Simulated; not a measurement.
Geometry relaxation, with input and output: NHO

System: NHO (nitroxyl), SMILES N=O.
Method: MP2/aug-cc-pVDZ, RHF.

The geometry comes from this level: PBE0-D4/def2-TZVP. Figures and captions count atoms from 1; the log counts them from 0 in places.

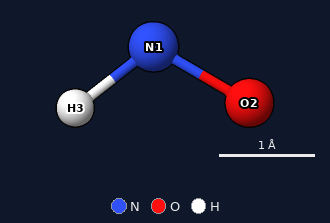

*The input geometry (ball-and-stick view, seen at a tilt; atoms are numbered from 1 in the order of the input).*

## The input
```yaml
crystal:
  periodic: [false, false, false]
  atoms:
    - {symbol: N, position_ang: [-0.283700, 0.312790, -0.117160]}
    - {symbol: O, position_ang: [0.755300, 0.397200, 0.456500]}
    - {symbol: H, position_ang: [-0.471600, -0.709980, -0.339350]}
basis:
  gaussian:
    orbitals: aug-cc-pVDZ
correlation:
  method: mp2
relax:
  f_tol: 0.002
output:
  orbitals: {seedname: orbitals}
```

Command:
```bash
dft run in.yaml --threads 1 --pin off --max-ram 3480MiB --events-out events.jsonl --progress --plain --runs-dir runs
```

## The program's output
```
The last accepted step is kept in runs//last_step.txt (removed where the run ends without a failure and the disk answers)
Functional definition: HF
  name "HF"
  exchange = exact_x
  correlation = 0
these checks for a lower state are left out or cut short: cluster_reference
574 factors; integrals over basis functions are off by at most 3.7e-4 eV
mean field evaluation 1: about -3531.4628 eV, gradient 2.0e1 eV
mean field evaluation 2: about -3531.4634 eV, gradient 2.0e1 eV
mean field evaluation 4: about -3532.3448 eV, gradient 2.7e0 eV
mean field evaluation 8: about -3532.3687 eV, gradient 4.3e-5 eV
mean field -3532.36867344 eV, -129.8121544236 hartree, gradient 2.4e-6 eV, S^2 0.000000; 0 other end points of the search recorded, 0 dependent functions left out; unrestricted orbitals would lower it
2 core orbitals not correlated: weight in the atoms' cores, before any rotation towards them, 1.000 or more for the frozen orbitals, at most 0.000 for the correlated occupied ones
reference -3532.36867344 eV, -129.8121544236 hartree; 6, 6 occupied and 47, 47 virtual orbitals, 574 factors
second order -9.92475466 eV of doubles, -0.00000000 eV of singles
the calculation of the forces begins
relax step   1: F+E_penalty+E_count = -3542.29342810 eV  Δ(F+E_penalty+E_count) = +0.000e0 eV  max|allowed force component| = 2.681e0 eV/Å  Δτ_max = 0.0000 Å  (40 SCF iters, accepted)
these checks for a lower state are left out or cut short: starts, cluster_reference, orbital_swaps, neighbouring_geometries, increment
574 factors; integrals over basis functions are off by at most 3.6e-4 eV
mean field evaluation 16: about -3532.2761 eV, gradient 1.8e-2 eV
mean field -3532.27676376 eV, -129.8087768050 hartree, gradient 4.6e-6 eV, S^2 0.000000; 0 other end points of the search recorded, 0 dependent functions left out; unrestricted orbitals would lower it
2 core orbitals not correlated: weight in the atoms' cores, before any rotation towards them, 1.000 or more for the frozen orbitals, at most 0.000 for the correlated occupied ones
reference -3532.27676376 eV, -129.8087768050 hartree; 6, 6 occupied and 47, 47 virtual orbitals, 574 factors
second order -10.07103180 eV of doubles, -0.00000000 eV of singles
the calculation of the forces begins
relax step   2: F+E_penalty+E_count = -3542.34779556 eV  Δ(F+E_penalty+E_count) = -5.437e-2 eV  max|allowed force component| = 8.451e-1 eV/Å  Δτ_max = 0.0174 Å  (33 SCF iters, accepted)
these checks for a lower state are left out or cut short: starts, cluster_reference, orbital_swaps, neighbouring_geometries, increment
574 factors; integrals over basis functions are off by at most 3.7e-4 eV
mean field -3532.22431878 eV, -129.8068494876 hartree, gradient 3.5e-6 eV, S^2 0.000000; 0 other end points of the search recorded, 0 dependent functions left out; unrestricted orbitals would lower it
2 core orbitals not correlated: weight in the atoms' cores, before any rotation towards them, 1.000 or more for the frozen orbitals, at most 0.000 for the correlated occupied ones
reference -3532.22431878 eV, -129.8068494876 hartree; 6, 6 occupied and 47, 47 virtual orbitals, 574 factors
second order -10.13042737 eV of doubles, -0.00000000 eV of singles
the calculation of the forces begins
relax step   3: F+E_penalty+E_count = -3542.35474615 eV  Δ(F+E_penalty+E_count) = -6.951e-3 eV  max|allowed force component| = 1.479e-1 eV/Å  Δτ_max = 0.0082 Å  (33 SCF iters, accepted)
these checks for a lower state are left out or cut short: starts, cluster_reference, orbital_swaps, neighbouring_geometries, increment
574 factors; integrals over basis functions are off by at most 3.8e-4 eV
mean field evaluation 32: about -3532.2146 eV, gradient 3.4e-4 eV
mean field -3532.21517736 eV, -129.8065135467 hartree, gradient 4.5e-6 eV, S^2 0.000000; 0 other end points of the search recorded, 0 dependent functions left out; unrestricted orbitals would lower it
2 core orbitals not correlated: weight in the atoms' cores, before any rotation towards them, 1.000 or more for the frozen orbitals, at most 0.000 for the correlated occupied ones
reference -3532.21517736 eV, -129.8065135467 hartree; 6, 6 occupied and 47, 47 virtual orbitals, 574 factors
second order -10.14002636 eV of doubles, -0.00000000 eV of singles
the calculation of the forces begins
relax step   4: F+E_penalty+E_count = -3542.35520372 eV  Δ(F+E_penalty+E_count) = -4.576e-4 eV  max|allowed force component| = 2.418e-2 eV/Å  Δτ_max = 0.0032 Å  (32 SCF iters, accepted)
these checks for a lower state are left out or cut short: starts, cluster_reference, orbital_swaps, neighbouring_geometries, increment
574 factors; integrals over basis functions are off by at most 3.8e-4 eV
mean field -3532.21632251 eV, -129.8065556300 hartree, gradient 1.4e-6 eV, S^2 0.000000; 0 other end points of the search recorded, 0 dependent functions left out; unrestricted orbitals would lower it
2 core orbitals not correlated: weight in the atoms' cores, before any rotation towards them, 1.000 or more for the frozen orbitals, at most 0.000 for the correlated occupied ones
reference -3532.21632251 eV, -129.8065556300 hartree; 6, 6 occupied and 47, 47 virtual orbitals, 574 factors
second order -10.13889731 eV of doubles, -0.00000000 eV of singles
the calculation of the forces begins
relax step   5: F+E_penalty+E_count = -3542.35521982 eV  Δ(F+E_penalty+E_count) = -1.610e-5 eV  max|allowed force component| = 3.659e-3 eV/Å  Δτ_max = 0.0008 Å  (29 SCF iters, accepted)
these checks for a lower state are left out or cut short: starts, cluster_reference, orbital_swaps, neighbouring_geometries, increment
574 factors; integrals over basis functions are off by at most 3.8e-4 eV
mean field -3532.21637280 eV, -129.8065574781 hartree, gradient 2.8e-6 eV, S^2 0.000000; 0 other end points of the search recorded, 0 dependent functions left out; unrestricted orbitals would lower it
2 core orbitals not correlated: weight in the atoms' cores, before any rotation towards them, 1.000 or more for the frozen orbitals, at most 0.000 for the correlated occupied ones
reference -3532.21637280 eV, -129.8065574781 hartree; 6, 6 occupied and 47, 47 virtual orbitals, 574 factors
second order -10.13884721 eV of doubles, -0.00000000 eV of singles
the calculation of the forces begins
relax step   6: F+E_penalty+E_count = -3542.35522001 eV  Δ(F+E_penalty+E_count) = -1.944e-7 eV  max|allowed force component| = 8.558e-5 eV/Å  Δτ_max = 0.0001 Å  (25 SCF iters, accepted)
these checks for a lower state are left out or cut short: cluster_reference
574 factors; integrals over basis functions are off by at most 3.8e-4 eV
mean field evaluation 64: about -3532.2164 eV, gradient 6.2e-5 eV
```

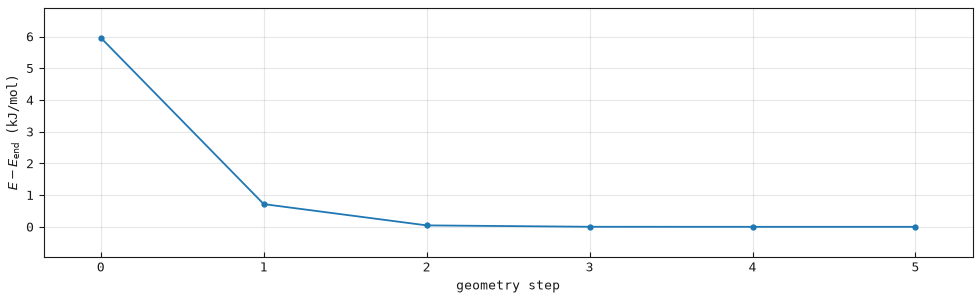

*Progress of the relaxation, step by step (the first geometry is step 0 here and step 1 in the log).*

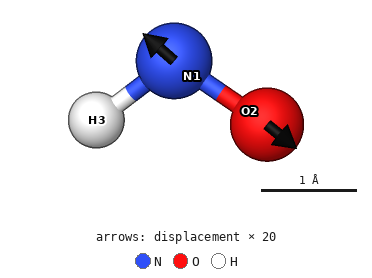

*The starting structure with the displacements as black arrows, magnified 20 times (ball-and-stick view, seen at a tilt). The two geometries are laid on each other by the best rigid fit.*

The energy falls by 5.96 kJ/mol in 5 geometry steps. The largest force component goes from 2.7 to under 0.0001 eV/Å. N1 moves most after the best rigid fit: 0.022 Å. By element the largest moves are N 0.022 Å, O 0.021 Å, H 0.002 Å. Among the contacts that change: N1–O2 1.190 → 1.233 Å. (Atoms are counted from 1 in the order of the input.)

```
mean field -3532.21637280 eV, -129.8065574781 hartree, gradient 2.8e-6 eV, S^2 0.000000; 1 other end points of the search recorded, 0 dependent functions left out; unrestricted orbitals would lower it
2 core orbitals not correlated: weight in the atoms' cores, before any rotation towards them, 1.000 or more for the frozen orbitals, at most 0.000 for the correlated occupied ones
reference -3532.21637280 eV, -129.8065574781 hartree; 6, 6 occupied and 47, 47 virtual orbitals, 574 factors
second order -10.13884721 eV of doubles, -0.00000000 eV of singles
the calculation of the forces begins
Total energy: -3542.35522001 eV, -130.1791532409 hartree
Atom 0 at    -0.303388     0.313918    -0.127709 Å, force    -0.000032    -0.000086    -0.000027 eV/Å
Atom 1 at     0.773381     0.397090     0.466297 Å, force     0.000055     0.000033     0.000034 eV/Å
Atom 2 at    -0.469993    -0.710998    -0.338598 Å, force    -0.000023     0.000053    -0.000006 eV/Å
Dipole moment:    -0.124628    -0.314893    -0.104640 e Å
Checks for a lower state left out: cluster_reference
```

## Trajectory as extended XYZ (Å, eV, eV/Å), 6 frames, from step=1 to step=6
```
3
Properties=species:S:1:pos:R:3:forces:R:3 step=1 energy=-3542.29343
N    -0.2837    0.3128   -0.1172   -2.6601  -0.1025  -1.4554
O     0.7553    0.3972    0.4565    2.6808   0.2174   1.4801
H    -0.4716   -0.7100   -0.3393   -0.0207  -0.1149  -0.0247
3
Properties=species:S:1:pos:R:3:forces:R:3 step=2 energy=-3542.34780
N    -0.2936    0.3119   -0.1226   -0.8451  -0.0189  -0.4608
O     0.7698    0.4021    0.4649    0.7309  -0.0384   0.3920
H    -0.4761   -0.7141   -0.3423    0.1142   0.0573   0.0687
3
Properties=species:S:1:pos:R:3:forces:R:3 step=3 energy=-3542.35475
N    -0.3007    0.3136   -0.1263   -0.1479  -0.0363  -0.0845
O     0.7736    0.3995    0.4667    0.0896  -0.0369   0.0443
H    -0.4729   -0.7131   -0.3404    0.0583   0.0732   0.0403
3
Properties=species:S:1:pos:R:3:forces:R:3 step=4 energy=-3542.35520
N    -0.3031    0.3140   -0.1275   -0.0025  -0.0165  -0.0033
O     0.7736    0.3975    0.4665   -0.0088  -0.0077  -0.0057
H    -0.4705   -0.7116   -0.3390    0.0113   0.0242   0.0090
3
Properties=species:S:1:pos:R:3:forces:R:3 step=5 energy=-3542.35522
N    -0.3034    0.3139   -0.1277    0.0008   0.0037   0.0009
O     0.7734    0.3971    0.4663   -0.0016  -0.0013  -0.0010
H    -0.4700   -0.7110   -0.3386    0.0008  -0.0024   0.0001
3
Properties=species:S:1:pos:R:3:forces:R:3 step=6 energy=-3542.35522
N    -0.3034    0.3139   -0.1277    0.0000  -0.0001   0.0000
O     0.7734    0.3971    0.4663    0.0001   0.0000   0.0000
H    -0.4700   -0.7110   -0.3386    0.0000   0.0001   0.0000
```

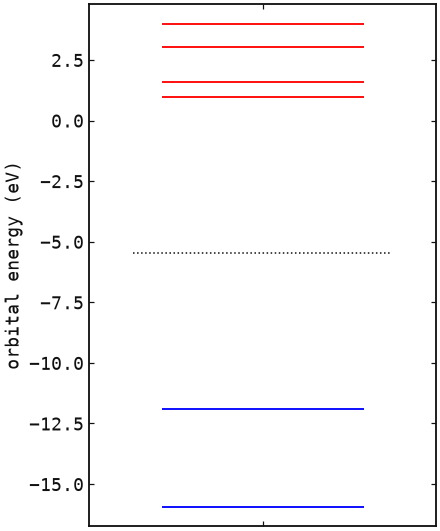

*Orbital energies near the frontier (SCF reference); the dotted line parts filled from empty levels, and levels within 0.02 eV of each other stand side by side.*

Highest filled −11.90 eV, lowest empty 0.96 eV, 12.86 eV apart.

## Summary

| quantity | value |
| --- | --- |
| outcome | converged |
| total energy | −130.179153 hartree |
| SCF energy | −129.806557 hartree |
| MP2 energy | −130.179153 hartree |
| correlation energy | −0.372596 hartree |
| basis functions | 55 |
| largest force | 0.000 eV/Å |
| SCF solution under orbital rotations | stable within restricted orbitals |
| HOMO of the SCF reference | −11.90 eV |
| LUMO of the SCF reference | 0.96 eV |
| hardware | 1 thread of Arm Neoverse V1, 24 GiB of memory available, shared host |
| wall time | 4.5 s |
| peak memory | 0.1 GiB |
